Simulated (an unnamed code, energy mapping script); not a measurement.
# ScNiO2 in the infinite layer structure: J from the energies of magnetic orders, part 2 of 3

How strongly do the moments of ScNiO2 in the infinite layer structure couple under LDA+U (6.6 eV)? The plan is to run several orders and fit a Heisenberg model.

LDA with U = 6.6 eV on Ni d, ortho-atomic projectors; plane waves, U on orthogonalised atomic orbitals unless named otherwise, collinear spin, no spin–orbit coupling.

So far. Step 4 (Parallel start in cell A (8 atoms)): The run ends ferromagnetic.

### 5. Run 2 (compensated +−; cell A, 8 atoms)

This order reverses 2 of the 2 neighbours at 2.88 Å, 0 of the 4 neighbours at 3.84 Å and 8 of the 8 neighbours at 4.80 Å, counted for an average magnetic atom.

Input file input.yaml:

```yaml
crystal:
  lattice:
    - [3.839275391, 0.0, 0.0]
    - [0.0, 3.839275391, 0.0]
    - [0.0, 0.0, 5.758117396]
  atoms:
    - { symbol: Sc, position: [0.5, 0.5, 0.25] }
    - { symbol: Sc, position: [0.5, 0.5, 0.75] }
    - { symbol: Ni, position: [0.0, 0.0, 0.0], spin: 2.0 }
    - { symbol: Ni, position: [0.0, 0.0, 0.5], spin: -2.0 }
    - { symbol: O, position: [0.5, 0.0, 0.0] }
    - { symbol: O, position: [0.5, 0.0, 0.5] }
    - { symbol: O, position: [0.0, 0.5, 0.0] }
    - { symbol: O, position: [0.0, 0.5, 0.5] }
magnetization:
  spin_polarized: true
kpoints:
  mp_grid: { grid: [9, 9, 6] }
hamiltonian:
  xc: lda
  hubbard:
    sites:
      - { species: Ni, l: d, u_eff: 6.6 }
      - { site: 2, l: d, u_eff: 6.6, starting_ns: [{ spin: up, occupation_matrix: ni2_major }, { spin: down, occupation_matrix: ni2_minor }] }
      - { site: 3, l: d, u_eff: 6.6, starting_ns: [{ spin: up, occupation_matrix: ni2_minor }, { spin: down, occupation_matrix: ni2_major }] }
    projectors: ortho-atomic
    occupation_matrices:
      ni2_major:
        matrix:
          - [0.932, 0.0, 0.0, 0.0, 0.0]
          - [0.0, 0.981, 0.0, 0.0, 0.0]
          - [0.0, 0.0, 0.981, 0.0, 0.0]
          - [0.0, 0.0, 0.0, 0.899, 0.0]
          - [0.0, 0.0, 0.0, 0.0, 0.985]
      ni2_minor:
        matrix:
          - [0.91, 0.0, 0.0, 0.0, 0.0]
          - [0.0, 0.975, 0.0, 0.0, 0.0]
          - [0.0, 0.0, 0.975, 0.0, 0.0]
          - [0.0, 0.0, 0.0, 0.164, 0.0]
          - [0.0, 0.0, 0.0, 0.0, 0.98]
scf:
  occupations: { method: fermi_dirac, width: 0.04 }
output:
  eigenvalues: true
  write_density: true
  write_potential: true
  elf: true
  volumetric_format: npy
```

Command:

```console
dft run input.yaml --threads 4 --pin off --max-ram 8192MiB --backend cpu --events-out ev --progress --plain --runs-dir out
```

Numbers of over 12 decimals in the logs are rounded to 6 here.

What it wrote:

```text
[...]
Crystal: 8 atoms, lattice volume = 84.875 Å³
Basis set: ecut = 420 eV, 1691 PW (Γ)
Bands: 52, of which v1, the nominal top of the filled ones, is band 41 counted from 1 (40 counted from 0)
Symmetry: 16 space group operations
[...]
k-points: 60 of 486
[...]
Starting moments: Σ|m| = 4 μB on 2 of 8 sites
Starting magnetic order: antiferromagnet; a translation exchanges its spin sublattices: spin-degenerate at every k-point
[...]
SCF iter   1: F=—  HF=-17954.689077 eV  |F-HF|=—  |Δ(HF+E_count)|=         —  Δρ=1.56e-1 (↑1.56e-1 ↓1.56e-1)  dr2=4.01e1  dr2_m=6.68e0  M=0.000 μB ∫|m|=1.498 μB  β_m=0.30  ethr=3.10e-3  ⟨swp⟩=5.2  Hψ=9539  notcnv=0  defer=6
[...]
SCF iter  15: F=-17947.467820 eV  HF=-17947.467820 eV  |F-HF|=4.74e-9  |Δ(HF+E_count)|=   2.38e-8  Δρ=1.55e-6 (↑1.55e-6 ↓1.55e-6)  dr2=6.94e-9  dr2_m=7.15e-10  M=0.000 μB ∫|m|=1.750 μB  ethr=1.22e-10  ⟨swp⟩=8.0  Hψ=8303  notcnv=0
SCF 1 converged in 15 iterations: F = -17947.467820 eV  dr2 = 6.94e-9
[...]
SCF converged after 15 iterations
Magnetization: 0.0000 μB (41.0000 up, 41.0000 down)
Absolute magnetization: 1.7477 μB (∫|ρ↑−ρ↓|, with the PAW one-centre terms)
[...]
Per-site moments (μB) at R_I (Å): [(-7.406460871744011e-19, 0.989764), (8.451891753379938e-19, 0.989764), (0.774792, 0.791851), (-0.774792, 0.791851), (-0.00409626, 0.791851), (0.00409626, 0.791851), (-0.00409626, 0.791851), (0.00409626, 0.791851)]
Free energy (F): -17947.467820 eV
[...]
Internal energy: -17947.456050 eV  (E = F + TS)
E sigma→0 (E₀):  -17947.461935 eV
Entropy (-TS):   -0.011770 eV (-1.471 meV/atom)
Fermi energy:    13.076982 eV
[...]
--- Specified on-site occupations, and those of the state reported ---
  electrons in the specified blocks: 17.5640 specified, 17.5656 found
[...]
--- Band table (eV; the first three rows and the last of 120) ---
  k-point 0 ↑: bands = [... 37 lower, 10.0561, 10.0561, 10.5709, 11.3059, 12.1586, 14.7553, 14.8531, 14.8945, ... 7 higher]
  k-point 1 ↑: bands = [... 37 lower, 10.0569, 10.0569, 10.2981, 11.2276, 12.3850, 14.7608, 14.8466, 15.1085, ... 7 higher]
  k-point 2 ↑: bands = [... 37 lower, 10.0360, 10.0360, 10.0971, 11.0214, 13.0252, 14.7755, 14.8297, 15.0582, ... 7 higher]
  k-point 59 ↓: bands = [... 37 lower, 11.1794, 11.5694, 11.5934, 14.3827, 14.6678, 14.7567, 14.7699, 14.7817, ... 7 higher]
Occupation matrices written to <dir>
```

It took 7.2 s on 4 threads of Arm Neoverse V1, shared host; peak memory 0.73 GiB; 27 s of CPU time.

Spin moment in the sphere by atom:

| atom | spin moment in the sphere (μB) |
| --- | --- |
| Sc1 | 0.000 |
| Sc2 | 0.000 |
| Ni3 | 0.775 |
| Ni4 | -0.775 |
| O5 | -0.004 |
| O6 | 0.004 |
| O7 | -0.004 |
| O8 | 0.004 |

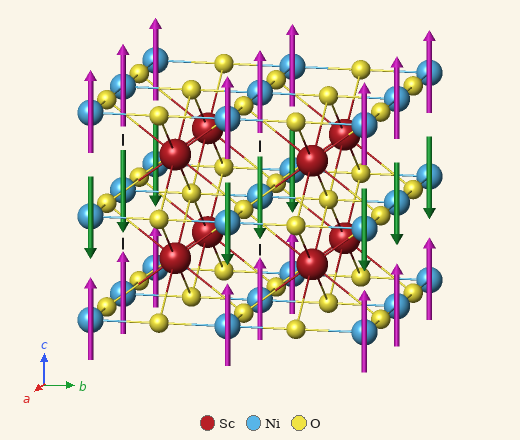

Spin moment in the sphere as arrows, the longest 0.775 μB. Up and down stand for the sign. Arrows give size and sign along the axis of quantisation, drawn up and down the page. The two directions have two colours. 2×2×1 cells are drawn. Some periodic images of atoms are drawn too.

The run ends antiferromagnetic, 1.26 meV a magnetic atom above the parallel order of its cell (energies taken at zero occupation width, not the printed F).

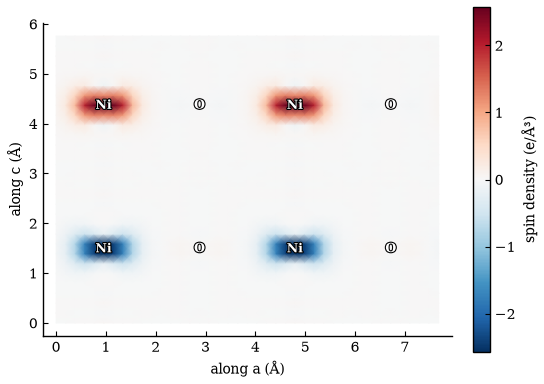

Spin density in the ac plane at fractional y = 0.000, with atoms of Ni and O within 0.2 Å of it. The map starts off the cell's origin, so that atoms lie inside it.

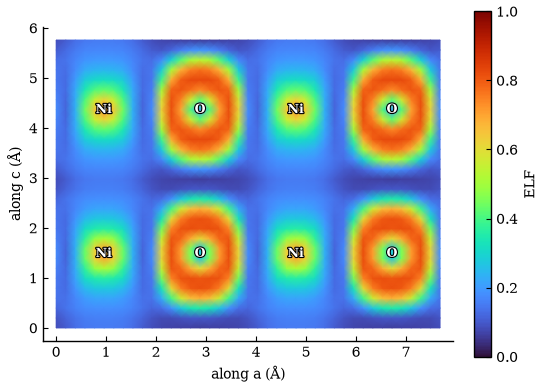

ELF in the ac plane at fractional y = 0.000, with atoms of Ni and O within 0.2 Å of it. It is the smooth field of the valence electrons, not physical close to the nuclei. The map starts off the cell's origin, so that atoms lie inside it.

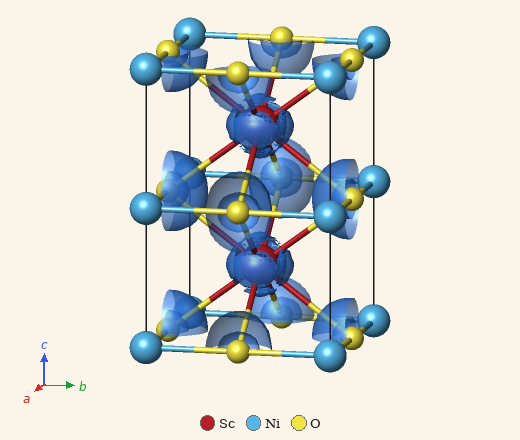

Surface of ELF = 0.75.

### 6. Order 3: parallel, cell B of 8 atoms

The parallel order again, as the reference for this cell.

This run holds the same structure in another cell (a 3.839 → 2.879 Å, c 5.758 → 7.679 Å).

Input file input.yaml:

```yaml
crystal:
  lattice:
    - [0.0, 0.0, 2.879058698]
    - [3.839275391, 0.0, 0.0]
    - [0.0, 7.678550782, 0.0]
  atoms:
    - { symbol: Sc, position: [0.5, 0.5, 0.25] }
    - { symbol: Sc, position: [0.5, 0.5, 0.75] }
    - { symbol: Ni, position: [0.0, 0.0, 0.0], spin: 2.0 }
    - { symbol: Ni, position: [0.0, 0.0, 0.5], spin: 2.0 }
    - { symbol: O, position: [0.0, 0.5, 0.0] }
    - { symbol: O, position: [0.0, 0.5, 0.5] }
    - { symbol: O, position: [0.0, 0.0, 0.25] }
    - { symbol: O, position: [0.0, 0.0, 0.75] }
magnetization:
  spin_polarized: true
kpoints:
  mp_grid: { grid: [12, 9, 5] }
hamiltonian:
  xc: lda
  hubbard:
    sites:
      - { species: Ni, l: d, u_eff: 6.6 }
      - { site: 2, l: d, u_eff: 6.6, starting_ns: [{ spin: up, occupation_matrix: ni2_major }, { spin: down, occupation_matrix: ni2_minor }] }
      - { site: 3, l: d, u_eff: 6.6, starting_ns: [{ spin: up, occupation_matrix: ni2_major }, { spin: down, occupation_matrix: ni2_minor }] }
    projectors: ortho-atomic
    occupation_matrices:
      ni2_major:
        matrix:
          - [0.932, 0.0, 0.0, 0.0, 0.0]
          - [0.0, 0.981, 0.0, 0.0, 0.0]
          - [0.0, 0.0, 0.981, 0.0, 0.0]
          - [0.0, 0.0, 0.0, 0.899, 0.0]
          - [0.0, 0.0, 0.0, 0.0, 0.985]
      ni2_minor:
        matrix:
          - [0.91, 0.0, 0.0, 0.0, 0.0]
          - [0.0, 0.975, 0.0, 0.0, 0.0]
          - [0.0, 0.0, 0.975, 0.0, 0.0]
          - [0.0, 0.0, 0.0, 0.164, 0.0]
          - [0.0, 0.0, 0.0, 0.0, 0.98]
scf:
  occupations: { method: fermi_dirac, width: 0.04 }
output:
  eigenvalues: true
```

What it wrote:

```text
[...]
Crystal: 8 atoms, lattice volume = 84.875 Å³
Basis set: ecut = 420 eV, 1661 PW (Γ)
Bands: 52, of which v1, the nominal top of the filled ones, is band 41 counted from 1 (40 counted from 0)
Symmetry: 16 space group operations
[...]
k-points: 105 of 540
[...]
Starting moments: Σ|m| = 4 μB on 2 of 8 sites
[...]
k-point 1 ↑: bands = [... 37 lower, 10.3604, 10.6934, 10.7361, 11.2678, 11.6307, 12.2451, 12.9363, 14.7698, ... 7 higher]
  k-point 2 ↑: bands = [... 37 lower, 10.5390, 10.7974, 11.0270, 11.0986, 11.3793, 12.4833, 12.7417, 14.8227, ... 7 higher]
  k-point 104 ↓: bands = [... 37 lower, 11.2479, 12.1824, 12.2892, 13.4065, 14.0295, 14.7029, 14.8227, 15.4131, ... 7 higher]
Occupation matrices written to <dir>
[key lines of the parts left out:]
SCF converged after 14 iterations
Magnetization: 1.5285 μB (41.7643 up, 40.2357 down)
Free energy (F): -17947.473765 eV
Fermi energy:    13.102894 eV
```

Wall time 20 s (4 threads); peak memory 1 GiB; 77 s of CPU time.

The run ends ferromagnetic. For each magnetic atom its energy differs from the parallel run of the first cell by -2.36 meV, an error that one common reference would have brought in.

### 7. Order 4: compensated +−, cell B of 8 atoms

This order reverses 0 of the 2 neighbours at 2.88 Å, 2 of the 4 neighbours at 3.84 Å and 4 of the 8 neighbours at 4.80 Å, counted for an average magnetic atom.

Edit input.yaml of step 6 so:

```diff
@@ -9,3 +9,3 @@
     - { symbol: Ni, position: [0.0, 0.0, 0.0], spin: 2.0 }
-    - { symbol: Ni, position: [0.0, 0.0, 0.5], spin: 2.0 }
+    - { symbol: Ni, position: [0.0, 0.0, 0.5], spin: -2.0 }
     - { symbol: O, position: [0.0, 0.5, 0.0] }
@@ -24,3 +24,3 @@
       - { site: 2, l: d, u_eff: 6.6, starting_ns: [{ spin: up, occupation_matrix: ni2_major }, { spin: down, occupation_matrix: ni2_minor }] }
-      - { site: 3, l: d, u_eff: 6.6, starting_ns: [{ spin: up, occupation_matrix: ni2_major }, { spin: down, occupation_matrix: ni2_minor }] }
+      - { site: 3, l: d, u_eff: 6.6, starting_ns: [{ spin: up, occupation_matrix: ni2_minor }, { spin: down, occupation_matrix: ni2_major }] }
     projectors: ortho-atomic
```

What it wrote:

```text
[...]
Crystal: 8 atoms, lattice volume = 84.875 Å³
Basis set: ecut = 420 eV, 1661 PW (Γ)
Bands: 52, of which v1, the nominal top of the filled ones, is band 41 counted from 1 (40 counted from 0)
Symmetry: 8 space group operations
[...]
k-points: 105 of 540
[...]
Starting moments: Σ|m| = 4 μB on 2 of 8 sites
[...]
k-point 1 ↑: bands = [... 37 lower, 10.7753, 10.8489, 10.9779, 11.8511, 12.2321, 12.8955, 14.7608, 14.9030, ... 7 higher]
  k-point 2 ↑: bands = [... 37 lower, 10.7836, 11.0056, 11.1444, 11.6183, 12.4639, 12.7129, 14.8032, 14.8631, ... 7 higher]
  k-point 104 ↓: bands = [... 37 lower, 11.2263, 11.5419, 12.3009, 13.3698, 13.4556, 13.9940, 14.6797, 14.8242, ... 7 higher]
Occupation matrices written to <dir>
[key lines of the parts left out:]
SCF converged after 16 iterations
Magnetization: 0.0000 μB (41.0000 up, 41.0000 down)
Free energy (F): -17947.283395 eV
Fermi energy:    13.028035 eV
```

Run time: 14 s. Hardware: 4 threads; peak memory 0.97 GiB.

The run ends antiferromagnetic, 96.36 meV a magnetic atom above the parallel order of its cell (energies taken at zero occupation width, not the printed F).

### 8. Run 5 (parallel; cell C, 8 atoms)

A new cell needs its own zero of energy.

This run holds the same structure in another cell (a 2.879 → 4.799 Å, b 3.839 → 4.799 Å, c 7.679 → 4.799 Å, α 90.0 → 106.3°, β 90.0 → 111.1°, γ 90.0 → 111.1°).

Input file input.yaml:

```yaml
crystal:
  lattice:
    - [3.839275391, 0.0, 2.879058698]
    - [0.0, -3.839275391, -2.879058698]
    - [0.0, 3.839275391, -2.879058698]
  atoms:
    - { symbol: Sc, position: [0.5, 0.25, 0.75] }
    - { symbol: Sc, position: [0.5, 0.75, 0.25] }
    - { symbol: Ni, position: [0.0, 0.5, 0.5], spin: 2.0 }
    - { symbol: Ni, position: [0.0, 0.0, 0.0], spin: 2.0 }
    - { symbol: O, position: [0.5, 0.75, 0.75] }
    - { symbol: O, position: [0.5, 0.25, 0.25] }
    - { symbol: O, position: [0.0, 0.25, 0.75] }
    - { symbol: O, position: [0.0, 0.75, 0.25] }
magnetization:
  spin_polarized: true
kpoints:
  mp_grid: { grid: [9, 9, 9] }
hamiltonian:
  xc: lda
  hubbard:
    sites:
      - { species: Ni, l: d, u_eff: 6.6 }
      - { site: 2, l: d, u_eff: 6.6, starting_ns: [{ spin: up, occupation_matrix: ni2_major }, { spin: down, occupation_matrix: ni2_minor }] }
      - { site: 3, l: d, u_eff: 6.6, starting_ns: [{ spin: up, occupation_matrix: ni2_major }, { spin: down, occupation_matrix: ni2_minor }] }
    projectors: ortho-atomic
    occupation_matrices:
      ni2_major:
        matrix:
          - [0.932, 0.0, 0.0, 0.0, 0.0]
          - [0.0, 0.981, 0.0, 0.0, 0.0]
          - [0.0, 0.0, 0.981, 0.0, 0.0]
          - [0.0, 0.0, 0.0, 0.899, 0.0]
          - [0.0, 0.0, 0.0, 0.0, 0.985]
      ni2_minor:
        matrix:
          - [0.91, 0.0, 0.0, 0.0, 0.0]
          - [0.0, 0.975, 0.0, 0.0, 0.0]
          - [0.0, 0.0, 0.975, 0.0, 0.0]
          - [0.0, 0.0, 0.0, 0.164, 0.0]
          - [0.0, 0.0, 0.0, 0.0, 0.98]
scf:
  occupations: { method: fermi_dirac, width: 0.04 }
output:
  eigenvalues: true
```

What it wrote:

```text
[...]
Crystal: 8 atoms, lattice volume = 84.875 Å³
Basis set: ecut = 420 eV, 1649 PW (Γ)
Bands: 52, of which v1, the nominal top of the filled ones, is band 41 counted from 1 (40 counted from 0)
Symmetry: 32 space group operations
[...]
k-points: 75 of 729
[...]
Starting moments: Σ|m| = 4 μB on 2 of 8 sites
[...]
k-point 1 ↑: bands = [... 37 lower, 10.8153, 10.8457, 10.9832, 11.4173, 12.3180, 12.9388, 14.3928, 14.6156, ... 7 higher]
  k-point 2 ↑: bands = [... 37 lower, 10.6691, 10.8930, 10.9429, 11.1907, 12.7817, 13.6977, 14.0702, 14.8007, ... 7 higher]
  k-point 74 ↓: bands = [... 37 lower, 11.5804, 11.7509, 11.7509, 13.9213, 14.8656, 15.5096, 15.9738, 16.2035, ... 7 higher]
Occupation matrices written to <dir>
[key lines of the parts left out:]
SCF converged after 15 iterations
Magnetization: 1.5180 μB (41.7590 up, 40.2410 down)
Free energy (F): -17947.475298 eV
Fermi energy:    13.096016 eV
```

Elapsed: 17 s, on 4 threads; peak memory 0.85 GiB.

The run ends ferromagnetic. For each magnetic atom its energy differs from the parallel run of the first cell by -3.40 meV, an error that one common reference would have brought in.

### 9. Compensated +− start in cell C (8 atoms)

This order reverses 2 of the 2 neighbours at 2.88 Å, 4 of the 4 neighbours at 3.84 Å and 0 of the 8 neighbours at 4.80 Å, counted for an average magnetic atom.

Edit input.yaml of step 8 so:

```diff
@@ -9,3 +9,3 @@
     - { symbol: Ni, position: [0.0, 0.5, 0.5], spin: 2.0 }
-    - { symbol: Ni, position: [0.0, 0.0, 0.0], spin: 2.0 }
+    - { symbol: Ni, position: [0.0, 0.0, 0.0], spin: -2.0 }
     - { symbol: O, position: [0.5, 0.75, 0.75] }
@@ -24,3 +24,3 @@
       - { site: 2, l: d, u_eff: 6.6, starting_ns: [{ spin: up, occupation_matrix: ni2_major }, { spin: down, occupation_matrix: ni2_minor }] }
-      - { site: 3, l: d, u_eff: 6.6, starting_ns: [{ spin: up, occupation_matrix: ni2_major }, { spin: down, occupation_matrix: ni2_minor }] }
+      - { site: 3, l: d, u_eff: 6.6, starting_ns: [{ spin: up, occupation_matrix: ni2_minor }, { spin: down, occupation_matrix: ni2_major }] }
     projectors: ortho-atomic
```

What it wrote:

```text
[...]
Crystal: 8 atoms, lattice volume = 84.875 Å³
Basis set: ecut = 420 eV, 1649 PW (Γ)
Bands: 52, of which v1, the nominal top of the filled ones, is band 41 counted from 1 (40 counted from 0)
Symmetry: 16 space group operations
[...]
k-points: 75 of 729
[...]
Starting moments: Σ|m| = 4 μB on 2 of 8 sites
[...]
k-point 1 ↑: bands = [... 37 lower, 11.3368, 11.4374, 11.9105, 12.1656, 12.3294, 13.0410, 14.3989, 14.4601, ... 7 higher]
  k-point 2 ↑: bands = [... 37 lower, 11.2043, 11.3522, 11.7427, 12.4650, 12.5947, 13.7547, 14.6522, 14.6798, ... 7 higher]
  k-point 74 ↓: bands = [... 37 lower, 11.5581, 11.7431, 11.7431, 12.2872, 13.7189, 14.7006, 15.3731, 15.9989, ... 7 higher]
Occupation matrices written to <dir>
[key lines of the parts left out:]
SCF converged after 15 iterations
Magnetization: 0.0000 μB (41.0000 up, 41.0000 down)
Free energy (F): -17947.150325 eV
Fermi energy:    12.635563 eV
```

It took 9.1 s on 4 threads; peak memory 0.81 GiB; 35 s of CPU time.

The run ends antiferromagnetic, 164.77 meV a magnetic atom above the parallel order of its cell (energies taken at zero occupation width, not the printed F).

### 10. Run 7 (parallel; cell D, 8 atoms)

A new cell needs its own zero of energy.

This run holds the same structure in another cell (a 4.799 → 2.879 Å, b 4.799 → 5.430 Å, c 4.799 → 5.430 Å, α 106.3 → 90.0°, β 111.1 → 90.0°, γ 111.1 → 90.0°).

Input file input.yaml:

```yaml
crystal:
  lattice:
    - [0.0, 0.0, -2.879058698]
    - [3.839275391, 3.839275391, 0.0]
    - [3.839275391, -3.839275391, 0.0]
  atoms:
    - { symbol: Sc, position: [0.5, 0.5, 0.0] }
    - { symbol: Sc, position: [0.5, 0.0, 0.5] }
    - { symbol: Ni, position: [0.0, 0.0, 0.0], spin: 2.0 }
    - { symbol: Ni, position: [0.0, 0.5, 0.5], spin: 2.0 }
    - { symbol: O, position: [0.0, 0.25, 0.25] }
    - { symbol: O, position: [0.0, 0.75, 0.75] }
    - { symbol: O, position: [0.0, 0.25, 0.75] }
    - { symbol: O, position: [0.0, 0.75, 0.25] }
magnetization:
  spin_polarized: true
kpoints:
  mp_grid: { grid: [12, 7, 7] }
hamiltonian:
  xc: lda
  hubbard:
    sites:
      - { species: Ni, l: d, u_eff: 6.6 }
      - { site: 2, l: d, u_eff: 6.6, starting_ns: [{ spin: up, occupation_matrix: ni2_major }, { spin: down, occupation_matrix: ni2_minor }] }
      - { site: 3, l: d, u_eff: 6.6, starting_ns: [{ spin: up, occupation_matrix: ni2_major }, { spin: down, occupation_matrix: ni2_minor }] }
    projectors: ortho-atomic
    occupation_matrices:
      ni2_major:
        matrix:
          - [0.932, 0.0, 0.0, 0.0, 0.0]
          - [0.0, 0.981, 0.0, 0.0, 0.0]
          - [0.0, 0.0, 0.981, 0.0, 0.0]
          - [0.0, 0.0, 0.0, 0.899, 0.0]
          - [0.0, 0.0, 0.0, 0.0, 0.985]
      ni2_minor:
        matrix:
          - [0.91, 0.0, 0.0, 0.0, 0.0]
          - [0.0, 0.975, 0.0, 0.0, 0.0]
          - [0.0, 0.0, 0.975, 0.0, 0.0]
          - [0.0, 0.0, 0.0, 0.164, 0.0]
          - [0.0, 0.0, 0.0, 0.0, 0.98]
scf:
  occupations: { method: fermi_dirac, width: 0.04 }
output:
  eigenvalues: true
```

What it wrote:

```text
[...]
Crystal: 8 atoms, lattice volume = 84.875 Å³
Basis set: ecut = 420 eV, 1669 PW (Γ)
Bands: 52, of which v1, the nominal top of the filled ones, is band 41 counted from 1 (40 counted from 0)
Symmetry: 32 space group operations
[...]
k-points: 70 of 588
[...]
Starting moments: Σ|m| = 4 μB on 2 of 8 sites
[...]
k-point 1 ↑: bands = [... 37 lower, 10.4997, 10.6719, 11.3409, 11.3792, 12.2411, 13.7473, 14.2653, 14.7618, ... 7 higher]
  k-point 2 ↑: bands = [... 37 lower, 10.8733, 11.1753, 11.2857, 11.3174, 12.5130, 13.5249, 13.6944, 14.8100, ... 7 higher]
  k-point 69 ↓: bands = [... 37 lower, 11.1405, 12.0235, 12.0534, 14.7253, 14.8756, 14.8862, 14.9825, 15.5548, ... 7 higher]
Occupation matrices written to <dir>
[key lines of the parts left out:]
SCF converged after 15 iterations
Magnetization: 1.5355 μB (41.7678 up, 40.2322 down)
Free energy (F): -17947.472660 eV
Fermi energy:    13.090476 eV
```

It took 14 s on 4 threads; peak memory 0.8 GiB; 55 s of CPU time.

The run ends ferromagnetic. For each magnetic atom its energy differs from the parallel run of the first cell by -1.60 meV, an error that one common reference would have brought in.

(Part 2 of 3 ends here.)

[Logs and program files are shortened in this print: banners, set-up blocks, solver, clock and traceback lines can be left out without a mark of their own.]

[Logs are printed without paths, hosts, clocks, repeated set-up lines and the standing remarks that a program may print on its own settings, such as how far it seeks lower states.]

[Hosts, paths, dates, database ids (printed as entryN), source tags and the programs' standing remarks are cut or masked in the printed files.]

[Where a cell is said to come from a database of computed structures, the database is the Materials Project.]
